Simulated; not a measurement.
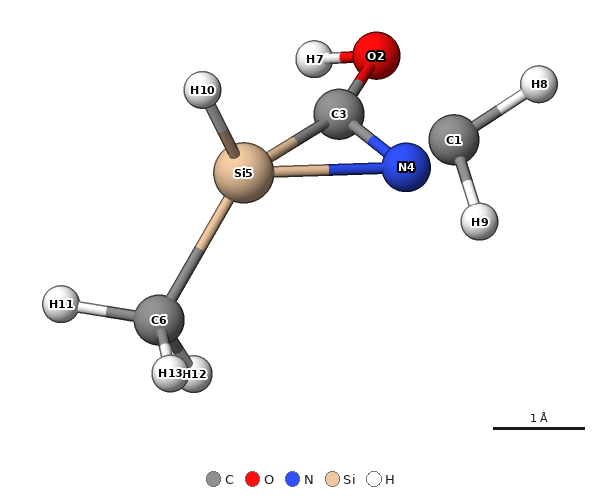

*The structure as given in the input (ball-and-stick view, seen at a tilt; atoms are numbered from 1 in the order of the input).*

Molecular dynamics, with input and output: C₃H₇NOSi (part 1 of 4)

System: C₃H₇NOSi.
Method: RKS PBE-D4/6-31G*.

It belongs to a series of runs on one base structure; here: dynamics from the highest image of the converged band. Figures and captions count atoms from 1; the log counts them from 0 in places.

Input file
```yaml
crystal:
  periodic: [false, false, false]
  atoms:
    - { symbol: C, position_ang: [-1.800836, -2.405776, 0.342631] }
    - { symbol: O, position_ang: [-0.333957, -1.61465, 1.162403] }
    - { symbol: C, position_ang: [0.02628, -0.313407, 0.877178] }
    - { symbol: "N", position_ang: [-0.656852, 0.753196, 1.099976] }
    - { symbol: Si, position_ang: [0.979694, 1.112118, 0.339867] }
    - { symbol: C, position_ang: [1.071086, 1.684547, -1.440486] }
    - { symbol: H, position_ang: [0.071561, -2.2701, 0.52993] }
    - { symbol: H, position_ang: [-2.347684, -2.615285, 1.294562] }
    - { symbol: H, position_ang: [-2.285512, -1.460302, -0.009326] }
    - { symbol: H, position_ang: [2.027785, 1.677256, 1.24286] }
    - { symbol: H, position_ang: [2.051048, 1.440194, -1.88477] }
    - { symbol: H, position_ang: [0.282839, 1.199267, -2.037794] }
    - { symbol: H, position_ang: [0.934947, 2.778242, -1.502132] }
basis:
  gaussian: { orbitals: "6-31G*" }
hamiltonian:
  xc: pbe
  dispersion: d4
md:
  timestep: 0.5
  n_steps: 200
  ensemble: nve
  temperature: 300.0
  initial_velocities: maxwell_boltzmann
  seed: 4226
```

Machine: 2 threads of Intel Xeon (Sapphire Rapids), 16 GiB of memory available, shared host.

Command:
```bash
dft run input.yaml --threads 2 --pin off --max-ram 3072MiB --backend cpu --events-out ev --progress --plain --runs-dir out
```

Log
```
Engine: dft, x86_64-unknown-linux-gnu
Functional definition: PBE
  parameter kappa = 0.804
  parameter beta = 0.06672455060314922
  exchange = pbe_x(kappa = kappa, mu = beta*pi^2/3)
  correlation = pbe_c(beta = beta)
1322 factors; their error is unknown
mean field evaluation 1: about -14608.4145 eV, gradient 7.5e1 eV
mean field evaluation 2: about -14560.4577 eV, gradient 1.4e2 eV
mean field evaluation 4: about -14620.9623 eV, gradient 1.4e1 eV
mean field evaluation 8: about -14621.4433 eV, gradient 3.3e-1 eV
mean field evaluation 16: about -14621.3447 eV, gradient 3.1e-3 eV
mean field -14621.34471231 eV, -537.3245074740 hartree, gradient 4.5e-5 eV, S^2 0.000000; 0 other end points of the search recorded, 0 dependent functions left out
the calculation of the forces begins
reference -14621.34474585 eV, -537.3245087064 hartree; 27, 27 occupied and 81, 81 virtual orbitals, 1322 factors
md step     0: t =     0.00 fs  T =   300.0 K  F+E_penalty+E_count = -14621.61060952 eV  E_kin = 0.426558 eV  conserved = -14621.18405152 eV  (31 SCF iters)
these checks for a lower state are left out or cut short: starts, cluster_reference, orbital_swaps, neighbouring_geometries, increment
1322 factors; their error is unknown
mean field -14621.33001461 eV, -537.3239673435 hartree, gradient 1.1e-5 eV, S^2 0.000000; 0 other end points of the search recorded, 0 dependent functions left out
the calculation of the forces begins
reference -14621.33004822 eV, -537.3239685785 hartree; 27, 27 occupied and 81, 81 virtual orbitals, 1322 factors
md step     1: t =     0.50 fs  T =   289.8 K  F+E_penalty+E_count = -14621.59583699 eV  E_kin = 0.412073 eV  conserved = -14621.18376369 eV  (35 SCF iters)
[... from here on the SCF iterations and repeated set-up lines of each step are left out, up to the last step ...]
md step     2: t =     1.00 fs  T =   262.7 K  F+E_penalty+E_count = -14621.55652488 eV  E_kin = 0.373512 eV  conserved = -14621.18301269 eV  (35 SCF iters)
md step     3: t =     1.50 fs  T =   226.7 K  F+E_penalty+E_count = -14621.50437688 eV  E_kin = 0.322339 eV  conserved = -14621.18203745 eV  (35 SCF iters)
md step     4: t =     2.00 fs  T =   192.2 K  F+E_penalty+E_count = -14621.45452250 eV  E_kin = 0.273332 eV  conserved = -14621.18119053 eV  (35 SCF iters)
md step     5: t =     2.50 fs  T =   168.3 K  F+E_penalty+E_count = -14621.42007635 eV  E_kin = 0.239285 eV  conserved = -14621.18079126 eV  (35 SCF iters)
md step     6: t =     3.00 fs  T =   159.2 K  F+E_penalty+E_count = -14621.40728026 eV  E_kin = 0.226329 eV  conserved = -14621.18095111 eV  (35 SCF iters)
md step     7: t =     3.50 fs  T =   163.3 K  F+E_penalty+E_count = -14621.41376665 eV  E_kin = 0.232243 eV  conserved = -14621.18152338 eV  (35 SCF iters)
md step     8: t =     4.00 fs  T =   174.7 K  F+E_penalty+E_count = -14621.43068280 eV  E_kin = 0.248459 eV  conserved = -14621.18222418 eV  (35 SCF iters)
md step     9: t =     4.50 fs  T =   185.8 K  F+E_penalty+E_count = -14621.44696282 eV  E_kin = 0.264160 eV  conserved = -14621.18280304 eV  (35 SCF iters)
md step    10: t =     5.00 fs  T =   190.0 K  F+E_penalty+E_count = -14621.45328266 eV  E_kin = 0.270164 eV  conserved = -14621.18311883 eV  (34 SCF iters)
md step    11: t =     5.50 fs  T =   183.8 K  F+E_penalty+E_count = -14621.44444100 eV  E_kin = 0.261317 eV  conserved = -14621.18312428 eV  (34 SCF iters)
md step    12: t =     6.00 fs  T =   167.0 K  F+E_penalty+E_count = -14621.42025173 eV  E_kin = 0.237420 eV  conserved = -14621.18283181 eV  (34 SCF iters)
md step    13: t =     6.50 fs  T =   142.8 K  F+E_penalty+E_count = -14621.38536541 eV  E_kin = 0.203054 eV  conserved = -14621.18231171 eV  (34 SCF iters)
md step    14: t =     7.00 fs  T =   117.0 K  F+E_penalty+E_count = -14621.34807396 eV  E_kin = 0.166370 eV  conserved = -14621.18170347 eV  (35 SCF iters)
md step    15: t =     7.50 fs  T =    96.2 K  F+E_penalty+E_count = -14621.31803624 eV  E_kin = 0.136845 eV  conserved = -14621.18119119 eV  (36 SCF iters)
md step    16: t =     8.00 fs  T =    86.1 K  F+E_penalty+E_count = -14621.30335881 eV  E_kin = 0.122420 eV  conserved = -14621.18093887 eV  (36 SCF iters)
md step    17: t =     8.50 fs  T =    89.3 K  F+E_penalty+E_count = -14621.30802751 eV  E_kin = 0.127000 eV  conserved = -14621.18102704 eV  (32 SCF iters)
md step    18: t =     9.00 fs  T =   104.9 K  F+E_penalty+E_count = -14621.33064529 eV  E_kin = 0.149213 eV  conserved = -14621.18143263 eV  (36 SCF iters)
md step    19: t =     9.50 fs  T =   128.5 K  F+E_penalty+E_count = -14621.36480973 eV  E_kin = 0.182764 eV  conserved = -14621.18204613 eV  (36 SCF iters)
md step    20: t =    10.00 fs  T =   153.4 K  F+E_penalty+E_count = -14621.40087939 eV  E_kin = 0.218178 eV  conserved = -14621.18270135 eV  (36 SCF iters)
md step    21: t =    10.50 fs  T =   172.6 K  F+E_penalty+E_count = -14621.42864209 eV  E_kin = 0.245433 eV  conserved = -14621.18320872 eV  (36 SCF iters)
md step    22: t =    11.00 fs  T =   180.7 K  F+E_penalty+E_count = -14621.44032581 eV  E_kin = 0.256930 eV  conserved = -14621.18339546 eV  (35 SCF iters)
md step    23: t =    11.50 fs  T =   175.9 K  F+E_penalty+E_count = -14621.43326553 eV  E_kin = 0.250102 eV  conserved = -14621.18316375 eV  (35 SCF iters)
md step    24: t =    12.00 fs  T =   160.9 K  F+E_penalty+E_count = -14621.41131176 eV  E_kin = 0.228753 eV  conserved = -14621.18255874 eV  (35 SCF iters)
md step    25: t =    12.50 fs  T =   142.2 K  F+E_penalty+E_count = -14621.38398329 eV  E_kin = 0.202178 eV  conserved = -14621.18180512 eV  (35 SCF iters)
md step    26: t =    13.00 fs  T =   127.8 K  F+E_penalty+E_count = -14621.36292843 eV  E_kin = 0.181688 eV  conserved = -14621.18124062 eV  (36 SCF iters)
md step    27: t =    13.50 fs  T =   123.6 K  F+E_penalty+E_count = -14621.35680338 eV  E_kin = 0.175671 eV  conserved = -14621.18113227 eV  (36 SCF iters)
md step    28: t =    14.00 fs  T =   130.7 K  F+E_penalty+E_count = -14621.36729781 eV  E_kin = 0.185799 eV  conserved = -14621.18149885 eV  (36 SCF iters)
md step    29: t =    14.50 fs  T =   145.4 K  F+E_penalty+E_count = -14621.38884236 eV  E_kin = 0.206734 eV  conserved = -14621.18210811 eV  (36 SCF iters)
md step    30: t =    15.00 fs  T =   161.3 K  F+E_penalty+E_count = -14621.41204721 eV  E_kin = 0.229400 eV  conserved = -14621.18264706 eV  (36 SCF iters)
md step    31: t =    15.50 fs  T =   172.7 K  F+E_penalty+E_count = -14621.42842938 eV  E_kin = 0.245524 eV  conserved = -14621.18290504 eV  (35 SCF iters)
md step    32: t =    16.00 fs  T =   176.4 K  F+E_penalty+E_count = -14621.43371686 eV  E_kin = 0.250872 eV  conserved = -14621.18284448 eV  (35 SCF iters)
md step    33: t =    16.50 fs  T =   173.0 K  F+E_penalty+E_count = -14621.42856031 eV  E_kin = 0.245991 eV  conserved = -14621.18256885 eV  (35 SCF iters)
md step    34: t =    17.00 fs  T =   165.2 K  F+E_penalty+E_count = -14621.41706279 eV  E_kin = 0.234826 eV  conserved = -14621.18223681 eV  (35 SCF iters)
md step    35: t =    17.50 fs  T =   156.4 K  F+E_penalty+E_count = -14621.40438001 eV  E_kin = 0.222406 eV  conserved = -14621.18197438 eV  (32 SCF iters)
md step    36: t =    18.00 fs  T =   149.7 K  F+E_penalty+E_count = -14621.39474667 eV  E_kin = 0.212923 eV  conserved = -14621.18182332 eV  (36 SCF iters)
md step    37: t =    18.50 fs  T =   147.0 K  F+E_penalty+E_count = -14621.39072489 eV  E_kin = 0.208967 eV  conserved = -14621.18175780 eV  (35 SCF iters)
md step    38: t =    19.00 fs  T =   148.9 K  F+E_penalty+E_count = -14621.39346296 eV  E_kin = 0.211715 eV  conserved = -14621.18174766 eV  (36 SCF iters)
md step    39: t =    19.50 fs  T =   155.6 K  F+E_penalty+E_count = -14621.40308741 eV  E_kin = 0.221285 eV  conserved = -14621.18180194 eV  (36 SCF iters)
md step    40: t =    20.00 fs  T =   166.4 K  F+E_penalty+E_count = -14621.41859791 eV  E_kin = 0.236640 eV  conserved = -14621.18195776 eV  (36 SCF iters)
md step    41: t =    20.50 fs  T =   179.5 K  F+E_penalty+E_count = -14621.43740399 eV  E_kin = 0.255171 eV  conserved = -14621.18223251 eV  (36 SCF iters)
md step    42: t =    21.00 fs  T =   191.7 K  F+E_penalty+E_count = -14621.45517790 eV  E_kin = 0.272598 eV  conserved = -14621.18257981 eV  (35 SCF iters)
md step    43: t =    21.50 fs  T =   199.6 K  F+E_penalty+E_count = -14621.46665787 eV  E_kin = 0.283780 eV  conserved = -14621.18287795 eV  (35 SCF iters)
md step    44: t =    22.00 fs  T =   200.1 K  F+E_penalty+E_count = -14621.46752561 eV  E_kin = 0.284554 eV  conserved = -14621.18297209 eV  (35 SCF iters)
md step    45: t =    22.50 fs  T =   192.7 K  F+E_penalty+E_count = -14621.45669276 eV  E_kin = 0.273928 eV  conserved = -14621.18276493 eV  (35 SCF iters)
md step    46: t =    23.00 fs  T =   179.6 K  F+E_penalty+E_count = -14621.43763240 eV  E_kin = 0.255320 eV  conserved = -14621.18231262 eV  (35 SCF iters)
md step    47: t =    23.50 fs  T =   165.7 K  F+E_penalty+E_count = -14621.41738764 eV  E_kin = 0.235545 eV  conserved = -14621.18184295 eV  (35 SCF iters)
md step    48: t =    24.00 fs  T =   155.8 K  F+E_penalty+E_count = -14621.40311795 eV  E_kin = 0.221491 eV  conserved = -14621.18162715 eV  (35 SCF iters)
md step    49: t =    24.50 fs  T =   152.1 K  F+E_penalty+E_count = -14621.39809833 eV  E_kin = 0.216319 eV  conserved = -14621.18177891 eV  (35 SCF iters)
md step    50: t =    25.00 fs  T =   153.2 K  F+E_penalty+E_count = -14621.40006143 eV  E_kin = 0.217899 eV  conserved = -14621.18216263 eV  (35 SCF iters)
md step    51: t =    25.50 fs  T =   155.2 K  F+E_penalty+E_count = -14621.40317033 eV  E_kin = 0.220661 eV  conserved = -14621.18250938 eV  (35 SCF iters)
md step    52: t =    26.00 fs  T =   154.3 K  F+E_penalty+E_count = -14621.40196925 eV  E_kin = 0.219344 eV  conserved = -14621.18262533 eV  (34 SCF iters)
md step    53: t =    26.50 fs  T =   149.0 K  F+E_penalty+E_count = -14621.39432332 eV  E_kin = 0.211820 eV  conserved = -14621.18250294 eV  (34 SCF iters)
md step    54: t =    27.00 fs  T =   140.2 K  F+E_penalty+E_count = -14621.38166779 eV  E_kin = 0.199393 eV  conserved = -14621.18227452 eV  (34 SCF iters)
md step    55: t =    27.50 fs  T =   130.2 K  F+E_penalty+E_count = -14621.36716194 eV  E_kin = 0.185079 eV  conserved = -14621.18208305 eV  (36 SCF iters)
md step    56: t =    28.00 fs  T =   120.7 K  F+E_penalty+E_count = -14621.35360111 eV  E_kin = 0.171618 eV  conserved = -14621.18198343 eV  (36 SCF iters)
md step    57: t =    28.50 fs  T =   112.9 K  F+E_penalty+E_count = -14621.34253311 eV  E_kin = 0.160590 eV  conserved = -14621.18194275 eV  (35 SCF iters)
md step    58: t =    29.00 fs  T =   107.4 K  F+E_penalty+E_count = -14621.33464455 eV  E_kin = 0.152736 eV  conserved = -14621.18190878 eV  (36 SCF iters)
md step    59: t =    29.50 fs  T =   104.5 K  F+E_penalty+E_count = -14621.33047880 eV  E_kin = 0.148612 eV  conserved = -14621.18186665 eV  (36 SCF iters)
md step    60: t =    30.00 fs  T =   104.7 K  F+E_penalty+E_count = -14621.33065738 eV  E_kin = 0.148816 eV  conserved = -14621.18184108 eV  (36 SCF iters)
md step    61: t =    30.50 fs  T =   108.1 K  F+E_penalty+E_count = -14621.33554568 eV  E_kin = 0.153684 eV  conserved = -14621.18186192 eV  (36 SCF iters)
md step    62: t =    31.00 fs  T =   114.6 K  F+E_penalty+E_count = -14621.34481988 eV  E_kin = 0.162878 eV  conserved = -14621.18194191 eV  (36 SCF iters)
md step    63: t =    31.50 fs  T =   123.2 K  F+E_penalty+E_count = -14621.35727094 eV  E_kin = 0.175192 eV  conserved = -14621.18207874 eV  (36 SCF iters)
md step    64: t =    32.00 fs  T =   132.6 K  F+E_penalty+E_count = -14621.37085977 eV  E_kin = 0.188603 eV  conserved = -14621.18225669 eV  (35 SCF iters)
md step    65: t =    32.50 fs  T =   141.1 K  F+E_penalty+E_count = -14621.38301199 eV  E_kin = 0.200579 eV  conserved = -14621.18243267 eV  (35 SCF iters)
md step    66: t =    33.00 fs  T =   146.9 K  F+E_penalty+E_count = -14621.39133292 eV  E_kin = 0.208808 eV  conserved = -14621.18252497 eV  (35 SCF iters)
md step    67: t =    33.50 fs  T =   149.4 K  F+E_penalty+E_count = -14621.39482680 eV  E_kin = 0.212377 eV  conserved = -14621.18244975 eV  (36 SCF iters)
md step    68: t =    34.00 fs  T =   149.7 K  F+E_penalty+E_count = -14621.39504322 eV  E_kin = 0.212840 eV  conserved = -14621.18220316 eV  (36 SCF iters)
md step    69: t =    34.50 fs  T =   150.5 K  F+E_penalty+E_count = -14621.39597409 eV  E_kin = 0.214057 eV  conserved = -14621.18191732 eV  (36 SCF iters)
md step    70: t =    35.00 fs  T =   154.9 K  F+E_penalty+E_count = -14621.40200355 eV  E_kin = 0.220209 eV  conserved = -14621.18179429 eV  (36 SCF iters)
md step    71: t =    35.50 fs  T =   163.9 K  F+E_penalty+E_count = -14621.41494094 eV  E_kin = 0.233000 eV  conserved = -14621.18194122 eV  (36 SCF iters)
md step    72: t =    36.00 fs  T =   176.0 K  F+E_penalty+E_count = -14621.43248105 eV  E_kin = 0.250211 eV  conserved = -14621.18227044 eV  (36 SCF iters)
md step    73: t =    36.50 fs  T =   187.7 K  F+E_penalty+E_count = -14621.44948500 eV  E_kin = 0.266907 eV  conserved = -14621.18257781 eV  (35 SCF iters)
md step    74: t =    37.00 fs  T =   195.7 K  F+E_penalty+E_count = -14621.46098699 eV  E_kin = 0.278278 eV  conserved = -14621.18270878 eV  (33 SCF iters)
md step    75: t =    37.50 fs  T =   198.3 K  F+E_penalty+E_count = -14621.46457226 eV  E_kin = 0.281930 eV  conserved = -14621.18264184 eV  (35 SCF iters)
md step    76: t =    38.00 fs  T =   195.8 K  F+E_penalty+E_count = -14621.46085832 eV  E_kin = 0.278413 eV  conserved = -14621.18244537 eV  (35 SCF iters)
md step    77: t =    38.50 fs  T =   190.2 K  F+E_penalty+E_count = -14621.45259027 eV  E_kin = 0.270395 eV  conserved = -14621.18219542 eV  (35 SCF iters)
md step    78: t =    39.00 fs  T =   184.0 K  F+E_penalty+E_count = -14621.44349688 eV  E_kin = 0.261557 eV  conserved = -14621.18193943 eV  (35 SCF iters)
md step    79: t =    39.50 fs  T =   179.9 K  F+E_penalty+E_count = -14621.43747669 eV  E_kin = 0.255763 eV  conserved = -14621.18171348 eV  (35 SCF iters)
md step    80: t =    40.00 fs  T =   180.3 K  F+E_penalty+E_count = -14621.43794188 eV  E_kin = 0.256376 eV  conserved = -14621.18156636 eV  (35 SCF iters)
md step    81: t =    40.50 fs  T =   186.7 K  F+E_penalty+E_count = -14621.44702581 eV  E_kin = 0.265474 eV  conserved = -14621.18155165 eV  (35 SCF iters)
md step    82: t =    41.00 fs  T =   199.1 K  F+E_penalty+E_count = -14621.46478618 eV  E_kin = 0.283096 eV  conserved = -14621.18169050 eV  (35 SCF iters)
md step    83: t =    41.50 fs  T =   215.9 K  F+E_penalty+E_count = -14621.48892914 eV  E_kin = 0.306987 eV  conserved = -14621.18194221 eV  (35 SCF iters)
md step    84: t =    42.00 fs  T =   234.4 K  F+E_penalty+E_count = -14621.51546926 eV  E_kin = 0.333257 eV  conserved = -14621.18221194 eV  (35 SCF iters)
md step    85: t =    42.50 fs  T =   251.6 K  F+E_penalty+E_count = -14621.54020266 eV  E_kin = 0.357811 eV  conserved = -14621.18239168 eV  (35 SCF iters)
md step    86: t =    43.00 fs  T =   265.8 K  F+E_penalty+E_count = -14621.56039133 eV  E_kin = 0.377991 eV  conserved = -14621.18239986 eV  (35 SCF iters)
md step    87: t =    43.50 fs  T =   277.0 K  F+E_penalty+E_count = -14621.57605128 eV  E_kin = 0.393854 eV  conserved = -14621.18219737 eV  (35 SCF iters)
md step    88: t =    44.00 fs  T =   287.5 K  F+E_penalty+E_count = -14621.59058098 eV  E_kin = 0.408796 eV  conserved = -14621.18178468 eV  (35 SCF iters)
md step    89: t =    44.50 fs  T =   302.1 K  F+E_penalty+E_count = -14621.61070556 eV  E_kin = 0.429496 eV  conserved = -14621.18121001 eV  (35 SCF iters)
md step    90: t =    45.00 fs  T =   327.1 K  F+E_penalty+E_count = -14621.64561244 eV  E_kin = 0.465028 eV  conserved = -14621.18058455 eV  (34 SCF iters)
md step    91: t =    45.50 fs  T =   369.1 K  F+E_penalty+E_count = -14621.70493762 eV  E_kin = 0.524766 eV  conserved = -14621.18017143 eV  (34 SCF iters)
md step    92: t =    46.00 fs  T =   432.5 K  F+E_penalty+E_count = -14621.79514501 eV  E_kin = 0.614977 eV  conserved = -14621.18016807 eV  (34 SCF iters, 3 dispersion substeps)
md step    93: t =    46.50 fs  T =   517.6 K  F+E_penalty+E_count = -14621.91657575 eV  E_kin = 0.735949 eV  conserved = -14621.18062689 eV  (34 SCF iters, 3 dispersion substeps)
md step    94: t =    47.00 fs  T =   620.0 K  F+E_penalty+E_count = -14622.06306516 eV  E_kin = 0.881516 eV  conserved = -14621.18154908 eV  (35 SCF iters, 3 dispersion substeps)
md step    95: t =    47.50 fs  T =   730.9 K  F+E_penalty+E_count = -14622.22233524 eV  E_kin = 1.039283 eV  conserved = -14621.18305222 eV  (35 SCF iters, 3 dispersion substeps)
md step    96: t =    48.00 fs  T =   836.8 K  F+E_penalty+E_count = -14622.37509227 eV  E_kin = 1.189750 eV  conserved = -14621.18534244 eV  (35 SCF iters, 3 dispersion substeps)
md step    97: t =    48.50 fs  T =   918.4 K  F+E_penalty+E_count = -14622.49389464 eV  E_kin = 1.305847 eV  conserved = -14621.18804777 eV  (35 SCF iters, 3 dispersion substeps)
md step    98: t =    49.00 fs  T =   957.8 K  F+E_penalty+E_count = -14622.55090910 eV  E_kin = 1.361893 eV  conserved = -14621.18901610 eV  (35 SCF iters, 3 dispersion substeps)
md step    99: t =    49.50 fs  T =   959.3 K  F+E_penalty+E_count = -14622.54873903 eV  E_kin = 1.363994 eV  conserved = -14621.18474483 eV  (35 SCF iters, 3 dispersion substeps)
md step   100: t =    50.00 fs  T =   974.9 K  F+E_penalty+E_count = -14622.56229765 eV  E_kin = 1.386239 eV  conserved = -14621.17605841 eV  (35 SCF iters, 3 dispersion substeps)
md step   101: t =    50.50 fs  T =  1084.6 K  F+E_penalty+E_count = -14622.71507917 eV  E_kin = 1.542194 eV  conserved = -14621.17288497 eV  (34 SCF iters, 3 dispersion substeps)
md step   102: t =    51.00 fs  T =  1311.7 K  F+E_penalty+E_count = -14623.04675203 eV  E_kin = 1.865094 eV  conserved = -14621.18165852 eV  (35 SCF iters, 3 dispersion substeps)
md step   103: t =    51.50 fs  T =  1578.1 K  F+E_penalty+E_count = -14623.43714247 eV  E_kin = 2.243812 eV  conserved = -14621.19333006 eV  (35 SCF iters, 3 dispersion substeps)
md step   104: t =    52.00 fs  T =  1775.2 K  F+E_penalty+E_count = -14623.72209958 eV  E_kin = 2.524126 eV  conserved = -14621.19797367 eV  (33 SCF iters, 3 dispersion substeps)
md step   105: t =    52.50 fs  T =  1850.7 K  F+E_penalty+E_count = -14623.82733907 eV  E_kin = 2.631478 eV  conserved = -14621.19586079 eV  (34 SCF iters, 3 dispersion substeps)
md step   106: t =    53.00 fs  T =  1816.5 K  F+E_penalty+E_count = -14623.77415125 eV  E_kin = 2.582770 eV  conserved = -14621.19138097 eV  (35 SCF iters, 3 dispersion substeps)
```

Cost: the PBE-D4/6-31G* dynamics run behind this (13 atoms in its input) took 5.8 min on 2 threads of Intel Xeon Platinum 8488C (Sapphire Rapids). The machine was shared, and the program was a development build.
